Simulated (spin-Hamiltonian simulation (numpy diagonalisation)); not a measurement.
# A muon and three ¹⁹F nuclei

Without an applied field, a muon's spin precesses in the fields of nearby nuclear moments. The curve is computed for a muon at rest with two ¹⁹F nuclei at 1.20 Å, 168° apart, and a third at 2.14 Å, averaged over a powder.

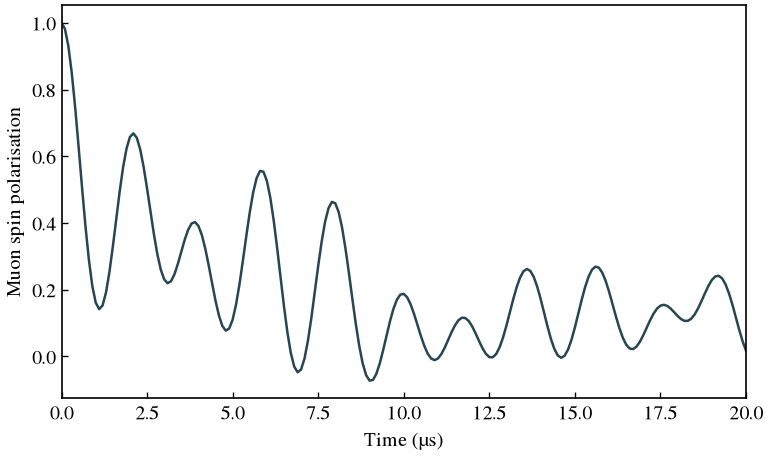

The polarisation first falls to 0.14 at 1.1 µs. Several frequencies overlap in the signal; the strongest parts are near 0.52 MHz. They scale with the dipolar frequency (μ₀/4π) h γ_μ γ_n / r³, 0.211 MHz for the nearest ¹⁹F nuclei, and so with 1/r³: the signal measures the distance to them.
